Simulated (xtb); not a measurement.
# Run report: C₂H₃BZn, geometry relaxation (part 2 of 5)

The same run, continued: C₂H₃BZn, SMILES C#C[BH][ZnH]; GFN1-xTB (xtb 6.7.1). 

Geometry of the input (Å):
```
C  -1.8702  0.0910  -0.2711
C  -0.7735  -0.0871  0.2662
B  0.4873  -0.1015  0.8648
Zn 1.9813  0.1878  -0.4120
H  -2.8365  0.1768  -0.6637
H  0.6483  -0.5646  2.0425
H  2.5269  0.5573  -1.8846
```

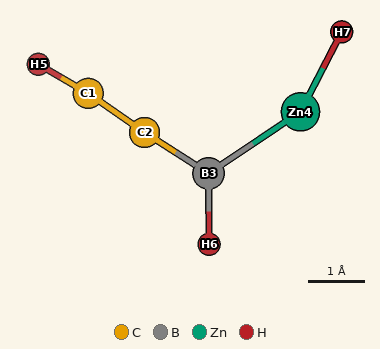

Fig. 1: The structure as given in the input (ball-and-stick view, seen on its broad side; atoms are numbered from 1 in the order of the input). Sticks mark near contacts.

What the program printed, continued
```
........................................................................
.............................. CYCLE    7 ..............................
........................................................................

 iter      E             dE          RMSdq      gap      omega  full diag
   1     -8.0997233 -0.809972E+01  0.100E-02    1.99       0.0  T
   2     -8.0997234 -0.196020E-06  0.444E-03    1.99       8.5  T
   3     -8.0997235 -0.921304E-08  0.263E-03    1.99      14.4  T
   4     -8.0997235 -0.139771E-07  0.831E-04    1.99      45.5  T
   5     -8.0997235 -0.154072E-09  0.103E-04    1.99     367.7  T
   6     -8.0997235 -0.190301E-10  0.154E-05    1.99    2462.0  T
     SCC iter.                  ...        0 min,  0.002 sec
     gradient                   ...        0 min,  0.004 sec
 * total energy  :    -7.9381937 Eh     change       -0.6975731E-04 Eh
   gradient norm :     0.0038834 Eh/α   predicted    -0.6150586E-04 ( -11.83%)
   displ. norm   :     0.0599221 α      lambda       -0.5602467E-04
   maximum displ.:     0.0376229 α      in ANC's #5, #2, #1, ...

........................................................................
.............................. CYCLE    8 ..............................
........................................................................

 iter      E             dE          RMSdq      gap      omega  full diag
   1     -8.0988003 -0.809880E+01  0.694E-03    1.99       0.0  T
   2     -8.0988006 -0.266219E-06  0.314E-03    1.99      12.1  T
   3     -8.0988006 -0.328069E-08  0.159E-03    1.99      23.8  T
   4     -8.0988006  0.102554E-09  0.546E-04    1.99      69.2  T
   5     -8.0988006 -0.809647E-09  0.105E-04    1.99     358.9  T
   6     -8.0988006 -0.245031E-10  0.128E-05    1.99    2954.6  T
     SCC iter.                  ...        0 min,  0.001 sec
     gradient                   ...        0 min,  0.004 sec
 * total energy  :    -7.9382418 Eh     change       -0.4811141E-04 Eh
   gradient norm :     0.0028858 Eh/α   predicted    -0.2811139E-04 ( -41.57%)
   displ. norm   :     0.2978545 α      lambda       -0.2232361E-03
   maximum displ.:     0.1896641 α      in ANC's #2, #5, #3, ...

........................................................................
.............................. CYCLE    9 ..............................
........................................................................

 iter      E             dE          RMSdq      gap      omega  full diag
   1     -8.0966043 -0.809660E+01  0.242E-02    1.99       0.0  T
   2     -8.0966061 -0.178465E-05  0.129E-02    1.99       2.9  T
   3     -8.0966061 -0.201513E-07  0.593E-03    1.99       6.4  T
   4     -8.0966062 -0.164135E-07  0.192E-03    1.99      19.7  T
   5     -8.0966062 -0.998782E-08  0.303E-04    1.99     124.6  T
   6     -8.0966062 -0.208606E-09  0.370E-05    1.99    1021.2  T
   7     -8.0966062 -0.257927E-11  0.646E-06    1.99    5848.2  T
     SCC iter.                  ...        0 min,  0.002 sec
     gradient                   ...        0 min,  0.004 sec
 * total energy  :    -7.9383916 Eh     change       -0.1497731E-03 Eh
   gradient norm :     0.0060920 Eh/α   predicted    -0.1215210E-03 ( -18.86%)
   displ. norm   :     0.2148665 α      lambda       -0.1196934E-03
   maximum displ.:     0.1316433 α      in ANC's #2, #5, #3, ...

........................................................................
.............................. CYCLE   10 ..............................
........................................................................

 iter      E             dE          RMSdq      gap      omega  full diag
   1     -8.0963331 -0.809633E+01  0.147E-02    1.99       0.0  T
   2     -8.0963337 -0.521998E-06  0.831E-03    2.00       4.5  T
   3     -8.0963337 -0.884248E-08  0.408E-03    2.00       9.3  T
   4     -8.0963337 -0.142377E-07  0.116E-03    2.00      32.5  T
   5     -8.0963337 -0.293507E-08  0.172E-04    2.00     220.1  T
   6     -8.0963337 -0.678870E-10  0.231E-05    2.00    1635.0  T
     SCC iter.                  ...        0 min,  0.001 sec
     gradient                   ...        0 min,  0.004 sec
 * total energy  :    -7.9384799 Eh     change       -0.8830972E-04 Eh
   gradient norm :     0.0074962 Eh/α   predicted    -0.6260849E-04 ( -29.10%)
   displ. norm   :     0.2128961 α      lambda       -0.1551394E-03
   maximum displ.:     0.1358205 α      in ANC's #2, #3, #5, ...

........................................................................
.............................. CYCLE   11 ..............................
........................................................................

 iter      E             dE          RMSdq      gap      omega  full diag
   1     -8.0982211 -0.809822E+01  0.181E-02    1.99       0.0  T
   2     -8.0982216 -0.454464E-06  0.940E-03    2.00       4.0  T
   3     -8.0982216 -0.838136E-08  0.353E-03    2.00      10.7  T
   4     -8.0982216 -0.561354E-09  0.100E-03    2.00      37.6  T
   5     -8.0982216 -0.298412E-08  0.211E-04    2.00     179.4  T
   6     -8.0982216 -0.138376E-09  0.251E-05    2.00    1503.4  T
   7     -8.0982216 -0.105160E-11  0.198E-06    2.00   19073.9  T
     SCC iter.                  ...        0 min,  0.002 sec
     gradient                   ...        0 min,  0.004 sec
 * total energy  :    -7.9385913 Eh     change       -0.1113712E-03 Eh
   gradient norm :     0.0045181 Eh/α   predicted    -0.8108684E-04 ( -27.19%)
   displ. norm   :     0.2275501 α      lambda       -0.1071611E-03
   maximum displ.:     0.1574119 α      in ANC's #2, #3, #5, ...

........................................................................
.............................. CYCLE   12 ..............................
........................................................................

 iter      E             dE          RMSdq      gap      omega  full diag
   1     -8.0990223 -0.809902E+01  0.113E-02    1.99       0.0  T
   2     -8.0990225 -0.186723E-06  0.616E-03    2.00       6.1  T
   3     -8.0990225 -0.730764E-08  0.287E-03    2.00      13.2  T
   4     -8.0990225 -0.963467E-08  0.101E-03    2.00      37.6  T
   5     -8.0990225 -0.132289E-08  0.117E-04    2.00     324.1  T
   6     -8.0990225 -0.379270E-10  0.161E-05    2.00    2348.4  T
     SCC iter.                  ...        0 min,  0.002 sec
     gradient                   ...        0 min,  0.004 sec
 * total energy  :    -7.9386734 Eh     change       -0.8213462E-04 Eh
   gradient norm :     0.0049353 Eh/α   predicted    -0.5635500E-04 ( -31.39%)
   displ. norm   :     0.2880062 α      lambda       -0.1463353E-03
   maximum displ.:     0.1945049 α      in ANC's #2, #3, #5, ...

........................................................................
.............................. CYCLE   13 ..............................
........................................................................

 iter      E             dE          RMSdq      gap      omega  full diag
   1     -8.1014079 -0.810141E+01  0.147E-02    2.00       0.0  T
   2     -8.1014085 -0.589959E-06  0.762E-03    2.00       5.0  T
   3     -8.1014086 -0.488726E-07  0.365E-03    2.00      10.4  T
   4     -8.1014086 -0.171575E-07  0.135E-03    2.00      27.9  T
   5     -8.1014086 -0.120920E-08  0.191E-04    2.00     198.0  T
   6     -8.1014086 -0.661142E-10  0.312E-05    2.00    1209.6  T
     SCC iter.                  ...        0 min,  0.001 sec
     gradient                   ...        0 min,  0.004 sec
 * total energy  :    -7.9387822 Eh     change       -0.1087508E-03 Eh
   gradient norm :     0.0044807 Eh/α   predicted    -0.7923500E-04 ( -27.14%)
   displ. norm   :     0.6547793 α      lambda       -0.2335745E-03
   maximum displ.:     0.4640268 α      in ANC's #2, #3, #5, ...

........................................................................
.............................. CYCLE   14 ..............................
........................................................................

 iter      E             dE          RMSdq      gap      omega  full diag
   1     -8.0941641 -0.809416E+01  0.413E-02    2.01       0.0  T
   2     -8.0941724 -0.828499E-05  0.193E-02    2.00       2.0  T
   3     -8.0941732 -0.815782E-06  0.974E-03    2.00       3.9  T
   4     -8.0941734 -0.155867E-06  0.412E-03    2.00       9.2  T
   5     -8.0941734  0.233811E-09  0.621E-04    2.00      60.9  T
   6     -8.0941734 -0.619499E-09  0.402E-05    2.00     940.0  T
   7     -8.0941734 -0.322942E-11  0.482E-06    2.00    7843.6  T
     SCC iter.                  ...        0 min,  0.002 sec
     gradient                   ...        0 min,  0.004 sec
 * total energy  :    -7.9387374 Eh     change        0.4482691E-04 Eh
   gradient norm :     0.0205013 Eh/α   predicted    -0.1668562E-03 (-472.22%)
   displ. norm   :     0.1754315 α      lambda       -0.5830873E-03
   maximum displ.:     0.1020691 α      in ANC's #2, #3, #5, ...

........................................................................
.............................. CYCLE   15 ..............................
........................................................................

 iter      E             dE          RMSdq      gap      omega  full diag
   1     -8.1010250 -0.810102E+01  0.527E-02    1.98       0.0  T
   2     -8.1010369 -0.119444E-04  0.194E-02    1.99       1.9  T
   3     -8.1010373 -0.418227E-06  0.120E-02    1.99       3.2  T
   4     -8.1010376 -0.262814E-06  0.503E-03    1.99       7.5  T
   5     -8.1010376 -0.317694E-09  0.724E-04    1.99      52.2  T
   6     -8.1010376 -0.679574E-09  0.793E-05    1.99     476.4  T
   7     -8.1010376 -0.105231E-10  0.646E-06    1.99    5848.7  T
     SCC iter.                  ...        0 min,  0.002 sec
     gradient                   ...        0 min,  0.005 sec
 * total energy  :    -7.9389935 Eh     change       -0.2561803E-03 Eh
   gradient norm :     0.0043515 Eh/α   predicted    -0.3005167E-03 (  17.31%)
   displ. norm   :     0.2497724 α      lambda       -0.1829170E-03
   maximum displ.:     0.1466661 α      in ANC's #2, #5, #3, ...

........................................................................
.............................. CYCLE   16 ..............................
........................................................................

 iter      E             dE          RMSdq      gap      omega  full diag
   1     -8.1024397 -0.810244E+01  0.341E-02    2.02       0.0  T
   2     -8.1024441 -0.444973E-05  0.128E-02    2.01       3.0  T
   3     -8.1024444 -0.281098E-06  0.798E-03    2.01       4.7  T
   4     -8.1024445 -0.111815E-06  0.335E-03    2.01      11.3  T
   5     -8.1024445 -0.119794E-08  0.248E-04    2.01     152.2  T
   6     -8.1024445 -0.135781E-09  0.155E-05    2.01    2436.4  T
   7     -8.1024445 -0.650147E-12  0.188E-06    2.01   20112.0  T
     SCC iter.                  ...        0 min,  0.002 sec
     gradient                   ...        0 min,  0.004 sec
 * total energy  :    -7.9391107 Eh     change       -0.1171936E-03 Eh
   gradient norm :     0.0135137 Eh/α   predicted    -0.9716260E-04 ( -17.09%)
   displ. norm   :     0.5410866 α      lambda       -0.2928875E-03
   maximum displ.:     0.3727340 α      in ANC's #2, #5, #3, ...

........................................................................
.............................. CYCLE   17 ..............................
........................................................................

 iter      E             dE          RMSdq      gap      omega  full diag
   1     -8.0983065 -0.809831E+01  0.580E-02    2.03       0.0  T
   2     -8.0983225 -0.160139E-04  0.229E-02    2.02       1.7  T
   3     -8.0983233 -0.737400E-06  0.134E-02    2.02       2.8  T
   4     -8.0983236 -0.318741E-06  0.601E-03    2.02       6.3  T
   5     -8.0983236  0.103716E-09  0.816E-04    2.02      46.3  T
   6     -8.0983236 -0.111407E-08  0.631E-05    2.02     599.0  T
   7     -8.0983236 -0.773070E-11  0.622E-06    2.02    6081.2  T
     SCC iter.                  ...        0 min,  0.002 sec
     gradient                   ...        0 min,  0.004 sec
 * total energy  :    -7.9392473 Eh     change       -0.1365891E-03 Eh
   gradient norm :     0.0112810 Eh/α   predicted    -0.1893213E-03 (  38.61%)
   displ. norm   :     0.0522962 α      lambda       -0.2949245E-03
   maximum displ.:     0.0275405 α      in ANC's #1, #5, #8, ...

........................................................................
.............................. CYCLE   18 ..............................
........................................................................

 iter      E             dE          RMSdq      gap      omega  full diag
   1     -8.0999524 -0.809995E+01  0.449E-02    2.00       0.0  T
   2     -8.0999620 -0.960414E-05  0.146E-02    2.01       2.6  T
   3     -8.0999622 -0.201661E-06  0.907E-03    2.01       4.2  T
   4     -8.0999623 -0.149795E-06  0.414E-03    2.01       9.1  T
   5     -8.0999623 -0.340879E-09  0.295E-04    2.01     128.3  T
   6     -8.0999623 -0.174063E-09  0.432E-05    2.01     875.0  T
   7     -8.0999623 -0.301448E-11  0.534E-06    2.01    7080.8  T
     SCC iter.                  ...        0 min,  0.002 sec
     gradient                   ...        0 min,  0.004 sec
 * total energy  :    -7.9394401 Eh     change       -0.1928159E-03 Eh
   gradient norm :     0.0055295 Eh/α   predicted    -0.1478662E-03 ( -23.31%)
   displ. norm   :     0.3003451 α      lambda       -0.2784994E-03
   maximum displ.:     0.1947412 α      in ANC's #2, #8, #5, ...

........................................................................
.............................. CYCLE   19 ..............................
........................................................................

 iter      E             dE          RMSdq      gap      omega  full diag
   1     -8.1007134 -0.810071E+01  0.260E-02    2.00       0.0  T
   2     -8.1007142 -0.857842E-06  0.140E-02    2.00       2.7  T
   3     -8.1007143 -0.449963E-07  0.512E-03    2.00       7.4  T
   4     -8.1007143 -0.298501E-09  0.168E-03    2.00      22.5  T
   5     -8.1007143 -0.104883E-07  0.124E-04    2.00     303.8  T
   6     -8.1007143 -0.448424E-10  0.226E-05    2.00    1674.9  T
     SCC iter.                  ...        0 min,  0.002 sec
     gradient                   ...        0 min,  0.004 sec
 * total energy  :    -7.9396420 Eh     change       -0.2018317E-03 Eh
   gradient norm :     0.0031849 Eh/α   predicted    -0.1518127E-03 ( -24.78%)
   displ. norm   :     0.3836890 α      lambda       -0.2115414E-03
   maximum displ.:     0.2321404 α      in ANC's #2, #5, #8, ...

........................................................................
.............................. CYCLE   20 ..............................
........................................................................

 iter      E             dE          RMSdq      gap      omega  full diag
   1     -8.1003037 -0.810030E+01  0.604E-02    2.01       0.0  T
   2     -8.1003240 -0.203110E-04  0.200E-02    2.00       1.9  T
   3     -8.1003246 -0.659849E-06  0.116E-02    2.00       3.2  T
   4     -8.1003249 -0.278269E-06  0.541E-03    2.00       7.0  T
   5     -8.1003249 -0.168597E-08  0.118E-03    2.00      32.0  T
   6     -8.1003249 -0.103884E-08  0.918E-05    2.00     411.8  T
   7     -8.1003249 -0.145253E-10  0.929E-06    2.00    4067.3  T
     SCC iter.                  ...        0 min,  0.002 sec
     gradient                   ...        0 min,  0.004 sec
 * total energy  :    -7.9397037 Eh     change       -0.6175787E-04 Eh
   gradient norm :     0.0050779 Eh/α   predicted    -0.1213439E-03 (  96.48%)
   displ. norm   :     0.1143748 α      lambda       -0.1428411E-03
   maximum displ.:     0.0811406 α      in ANC's #2, #3, #5, ...
 * RMSD in coord.:     1.1940824 α      energy gain  -0.1734158E-01 Eh

generating ANC from exact Hessian ...
Using Lindh-Hessian (1995)
 Shifting diagonal of input Hessian by    1.0362614932520673E-002
 Lowest  eigenvalues of input Hessian
    0.010000    0.000000    0.000000    0.000000    0.000000    0.000000
    0.000000    0.010690    0.010798    0.011427    0.013309    0.023084
    0.043110    0.085584    0.137574    0.326265    0.450696    0.588321
 Highest eigenvalues
    0.326265    0.450696    0.588321    0.719514    0.950792    2.420759
```

Cost: the xtb run behind this (7 atoms in its input) took 0.39 s of wall time on one thread of Intel Xeon at 2.5 GHz (Skylake/Cascade Lake). Launch command: `xtb geom.xyz --gfn1 -o tight | tee run.log`. The host was shared, so the time is rough.
